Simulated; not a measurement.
# Random alloy of the polar orthorhombic (Pca2_1) HfO2 with Si on Hf sites line, x = 0.0312 (96 atoms), relaxed: mesh and functional compared

Which bonds does the relaxation leave, and how do the Kohn-Sham gap, forces and pressure change with k-mesh and functional?

Calculated with an electronic-structure code: Kohn-Sham DFT, PBE, PAW (set soft_2), plane waves; cutoff 420 eV, k-mesh 2×2×2, fermi-dirac smearing of 0.025 eV.

**The cell**

The cell holds 96 atoms: 31 Hf, 64 O and 1 Si. Its edges and angles: a = 10.517 Å, b = 10.078 Å, c = 10.138 Å, α = 90.0°, β = 90.0°, γ = 90.0°. It derives from HfO2 (polar orthorhombic (Pca2_1) HfO2 with Si on Hf sites) and SiO2, repeated 2×2×2. Polar orthorhombic (Pca2_1) HfO2 with Si on Hf sites: 96 atoms, 1 of 32 Hf sites given to Si at random, cell and internal coordinates interpolated linearly between the end members (Vegard's rule); not relaxed, displaced by a Gaussian of 0.02 Å. Lattice constants are starting values near those of PBE.

Cell and atoms were relaxed with PBE. The walk converged after 9 steps by the program's count, with a largest force component of 0.0135 eV/Å; it began at an r.m.s. force component of 0.57 eV/Å. The edges went from 10.517, 10.078, 10.138 to 10.651, 10.113, 10.177 Å, and the volume from 11.193 to 11.417 Å³ an atom (+2.0 %).

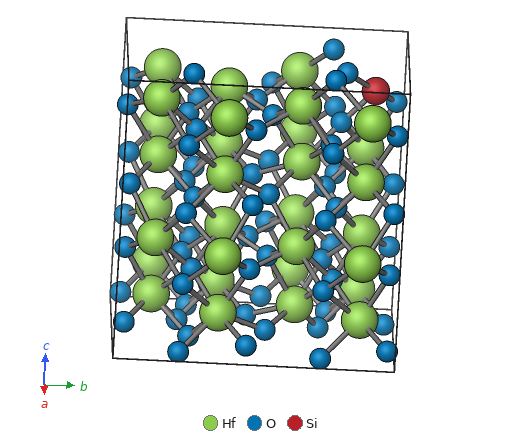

The relaxed cell. Some periodic images of atoms are drawn too.

The input of the reference single point:

```yaml
crystal:
  lattice:
    - [10.65068, 0.00587, -0.09848]
    - [0.00563, 10.11323, 0.02151]
    - [-0.09493, 0.02164, 10.17681]
  atoms:
    - { symbol: Hf, position: [0.01494, 0.13584, 0.1328] }
    - { symbol: Hf, position: [0.48613, 0.37433, 0.38323] }
    - { symbol: Hf, position: [0.26625, 0.36499, 0.13484] }
    - { symbol: Hf, position: [0.2362, 0.13067, 0.38279] }
    [... 90 atom lines left out ...]
    - { symbol: O, position: [0.61516, 0.76945, 0.49371] }
    - { symbol: O, position: [0.90987, 0.74126, 0.75311] }
kpoints:
  mp_grid: { grid: [2, 2, 2] }
hamiltonian:
  xc: pbe
scf:
  occupations: { method: fermi_dirac, width: 0.025 }
output:
  forces: true
  stress: true
  populations: true
  dos:
    method: { smearing: { sigma: 0.08 } }
    de: 0.05
    projected: { site_lists: { Hf: [Hf], O: [O], Si: [Si] } }
  eigenvalues: true
  write_density: true
  write_potential: true
  volumetric_format: npy
```

**Bonds after relaxation**

Bonds by pair of elements; cutoffs follow the first minimum of g(r), held within bounds set by covalent radii, and pairs that aren't listed don't count as bonded:

| pair A-B | cutoff (Å) | bonds | mean length (Å) | spread (Å) | shortest (Å) | B about A | A about B |
| --- | --- | --- | --- | --- | --- | --- | --- |
| O-Hf | 2.82 | 216 | 2.17 | 0.105 | 1.99 | 3.38 | 6.97 |
| O-Si | 2.12 | 5 | 1.81 | 0.049 | 1.74 | 0.078 | 5 |

How many atoms have how many bonded neighbours:

| element | mean | 3 | 4 | 5 | 6 | 7 |
| --- | --- | --- | --- | --- | --- | --- |
| Hf | 6.97 | 0 | 0 | 0 | 1 | 30 |
| O | 3.45 | 35 | 29 | 0 | 0 | 0 |
| Si | 5 | 0 | 0 | 1 | 0 | 0 |

**Levels of theory**

Single points at the relaxed geometry:

| functional | k-mesh | Kohn-Sham gap (eV) | pressure (GPa) | r.m.s. force component (eV/Å) | SCF cycles | time |
| --- | --- | --- | --- | --- | --- | --- |
| PBE | 2×2×2 | 4.380 | 0.02 | 0.003 | 9 | 11 s |
| PBE | 2×3×3 | 4.373 | 0.02 | 0.003 | 9 | 16 s |
| PBE | 1×1×1 | 4.433 | 0.07 | 0.011 | 9 | 4.3 s |
| HSE06 | 1×1×1 | 6.095 | -5.74 | 0.065 | 20 | 57 s |
| r2SCAN | 2×2×2 | 4.885 | -5.73 | 0.039 | 10 | 16 s |
| PBEsol | 2×2×2 | 4.281 | -7.33 | 0.033 | 10 | 12 s |

The gap is that between the highest filled and lowest empty Kohn-Sham level on the run's k-points. Cutoffs: 420 eV for PBE, HSE06 and PBEsol; 500 eV for r2SCAN.

**Findings**

The Kohn-Sham gap is 4.38 eV with PBE on the 2×2×2 mesh and 4.37 eV on 2×3×3. On the 1×1×1 mesh HSE06 changes the gap by +1.66 eV against PBE. Carrying that shift over to the 2×3×3 mesh gives 4.37 + 1.66 = 6.04 eV, an estimate that takes the shift to be alike at all k-points. On the reference's mesh the gap changes with r2SCAN by +0.51 eV and PBEsol by -0.10 eV. Against the reference the pressure changes with r2SCAN by -5.8 GPa and PBEsol by -7.4 GPa; a negative change means a smaller volume than PBE would take. The denser mesh moves the energy by -0.0 meV/atom and the pressure by -0.00 GPa.

Limits: All single points share the geometry relaxed with PBE. One random arrangement of the atoms on their sites. Spin–orbit coupling is left out, which matters for the levels of the heavy elements. In some runs the program notes that the exchange threshold is loose for the stress and the SCF threshold is loose for the stress.

Measured cost of this study's runs, whether or not they are used above (Hf31SiO64, 96 atoms), all on 1 × NVIDIA H100 80GB HBM3 with 6 threads of AMD EPYC 7R13 (Zen 3), shared host:

| run | level | k-mesh | cutoff | wall time |
| --- | --- | --- | --- | --- |
| SCF | PBE | 2×2×2 | 420 eV | 4.5 s |
| cell relaxation | PBE | 2×2×2 | 420 eV | 40 s |
| SCF and DOS | PBE | 2×2×2 | 420 eV | 11 s |
| SCF and DOS | PBE | 2×3×3 | 420 eV | 16 s |
| SCF and DOS | PBE | 1×1×1 | 420 eV | 4.3 s |
| SCF and DOS | HSE06 | 1×1×1 | 420 eV | 57 s |
| SCF and DOS | r2SCAN | 2×2×2 | 500 eV | 16 s |
| SCF and DOS | PBEsol | 2×2×2 | 420 eV | 12 s |

[Logs are printed without paths, hosts, clocks, repeated set-up lines and the standing remarks that a program may print on its own settings, such as how far it seeks lower states.]

[Hosts, paths, dates, database ids (printed as entryN), source tags and the programs' standing remarks are cut or masked in the printed files.]
